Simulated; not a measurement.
**Si4N: from a guess to a relaxed structure**

Aim: relax a trial structure of Si4N and see where it ends.

Program: an electronic-structure code. Level of theory: DFT PBE, scalar-relativistic, plane waves, PAW. These are calculated values, not measurements.

### 1 The system as given

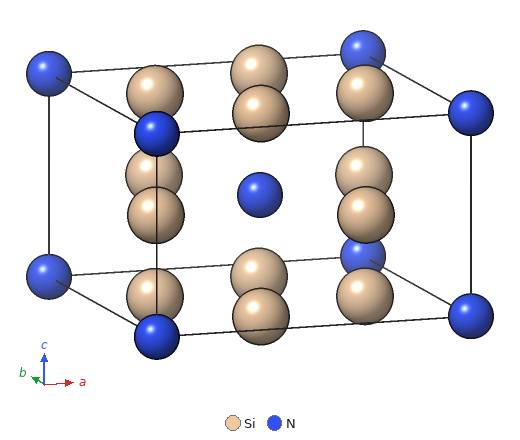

The starting structure, seen slightly off an axis (silicon light orange, nitrogen blue). Atoms on the faces are drawn again on the opposite ones. The cell drawn here is the conventional one.

As a file:

```xyz
5
Lattice="-2.9187 2.9187 1.8178 2.9187 -2.9187 1.8178 2.9187 2.9187 -1.8178" Properties=species:S:1:pos:R:3 pbc="T T T"
Si    1.1675    2.3350    0.0000
Si    3.5025    1.1675    0.0000
Si    1.7512    0.5837    1.8178
Si   -0.5837    1.7512    1.8178
N     0.0000    0.0000    0.0000
```

The cell is invented: species swapped into a database cell of YbAu4 (I4/m, No. 87), with N on the Yb sites and Si on the Au sites. Its size is a rough estimate.

### 2 The guess as it stands, on a coarse mesh

input.yaml

```yaml
crystal:
  lattice:
    - [-2.91873423, 2.91873423, 1.81782357]
    - [2.91873423, -2.91873423, 1.81782357]
    - [2.91873423, 2.91873423, -1.81782357]
  atoms:
    - { symbol: Si, position: [0.40000001, 0.20000001, 0.60000002] }
    - { symbol: Si, position: [0.20000001, 0.59999999, 0.8] }
    - { symbol: Si, position: [0.59999999, 0.79999999, 0.39999998] }
    - { symbol: Si, position: [0.79999999, 0.40000001, 0.2] }
    - { symbol: "N", position: [0.0, 0.0, 0.0] }
basis:
  ecutwfc: 420
kpoints:
  mp_grid: { grid: [6, 6, 6] }
hamiltonian:
  xc: pbe
scf:
  occupations: { method: gaussian, width: 0.1 }
  lower_state_search: "off"
output:
  forces: true
  stress: true
  eigenvalues: true
```

The run is started by

```console
$ dft run input.yaml --threads 1 --pin off --max-ram 2560MiB --backend cpu --events-out ev --progress --plain --runs-dir out
```

Standard output, cut to the lines that bear on the results:

```text
Warning: RAYON_NUM_THREADS=1 ignored (pool sized by the plan → 1); use --threads N
[...]
Pseudopotentials: kind: paw
Pseudopotential: Si, paw, valence charge 4, recommended cutoff 420 eV (normal), Si.paw
Pseudopotential: N, paw, valence charge 5, recommended cutoff 420 eV (normal), N.paw
Functional definition: PBE
[...]
Crystal: 5 atoms, lattice volume = 61.944 Å³
Basis set: ecut = 420 eV, 1231 PW (Γ), exchange–correlation on 64×64×64 points (8 copies of the dense FFT grid, shifted against one another)
Bands: 16, of which v1, the nominal top of the filled ones, is band 11 counted from 1 (10 counted from 0)
Symmetry: 8 space group operations
Space group: I4/m (ITA 87), of the structure as read, at distance tolerance 4.0e-5 Å
[...]
Entropy (-TS):   -0.010474 eV (-2.095 meV/atom)
Fermi energy:    11.110088 eV
[...]
--- Forces (eV/Å), atoms counted from 1 ---
  atom   1  Si     0.89678888    -0.11911042     0.00000000
  atom   2  Si     0.11911042     0.89678888    -0.00000000
  atom   3  Si    -0.89678888     0.11911042     0.00000000
  atom   4  Si    -0.11911042    -0.89678888     0.00000000
  atom   5  N     -0.00000000     0.00000000     0.00000000
[...]
--- Stress (GPa, compression-positive) ---
        4.055331       0.000000       0.000000
       -0.000000       4.055331       0.000000
        0.000000       0.000000       0.964177
  P = ⅓ Tr σ = 3.0249 GPa (30.249 kbar)
--- Band table (eV; the first three rows and the last of 36) ---
  k-point 0: bands = ["-5.0282", "-0.1102", "4.2038", "4.2038", "4.3008", "7.3436", "8.1310", "9.2887", "9.9110", "9.9110", "10.1473", "10.1473", "10.9239", "11.8022", "11.8022", "12.9819"]
[...]
```

Run time: 3.9 s. Hardware: 1 thread of Intel Xeon at 2.70GHz, shared host; peak memory 0.35 GiB.

From the probe: pressure 3.0 GPa, largest force 0.90 eV/Å, gap on this mesh none (metal). A guess like this is first relaxed loosely on the coarse mesh.

### 3 Spin check on a coarse mesh

Changes to input.yaml since step 2:

```diff
@@ -10,3 +10,3 @@
     - { symbol: Si, position: [0.79999999, 0.40000001, 0.2] }
-    - { symbol: "N", position: [0.0, 0.0, 0.0] }
+    - { symbol: "N", position: [0.0, 0.0, 0.0], spin: 1.0 }
 basis:
@@ -24 +24,4 @@
   eigenvalues: true
+  populations: true
+magnetization:
+  spin_polarized: true
```

The run is started by

```console
$ dft run input.yaml --threads 1 --pin off --max-ram 2560MiB --backend cpu --events-out ev --progress --plain --runs-dir out
```

Standard output, cut to the lines that bear on the results:

```text
[...]
SCF converged after 18 iterations
Magnetization: -0.0000 μB (10.5000 up, 10.5000 down)
Absolute magnetization: 0.0000 μB (∫|ρ↑−ρ↓|, with the PAW one-centre terms)
Spin contamination: 0.0000 ħ² per cell (⟨S²⟩ above its minimum at these occupations)
[...]
  k-point 0 ↑: bands = ["-5.0282", "-0.1102", "4.2038", "4.2038", "4.3008", "7.3436", "8.1310", "9.2887", "9.9110", "9.9110", "10.1473", "10.1473", "10.9239", "11.8022", "11.8022", "12.9819"]
[...]
--- Löwdin populations: 5 sites ---
  site symbol       q [e]    m [muB]
     0     Si      3.7049     0.0000
     1     Si      3.7049     0.0000
     2     Si      3.7049     0.0000
     3     Si      3.7049     0.0000
     4      N      5.6855    -0.0000
  spilling = 0.023564 (of n_electrons = 21.000000)
```

Run time: 14 s. Hardware: 1 thread of Intel Xeon at 2.70GHz, shared host; peak memory 0.39 GiB.

By site:

```csv
atom,Löwdin electrons
Si1,3.71
Si2,3.71
Si3,3.71
Si4,3.71
N5,5.69
```

The Löwdin counts miss 0.49 of the 21 electrons, which the atomic orbitals do not span, so they are no charges.

The same cell is solved with trial moments on N. The largest site moment that stays is 0.00 μB and the cell's total 0.00 μB. The workflow keeps spin only above 0.25 μB on a site, so the next run goes without spin.

(Continued in part 2 of 3.)
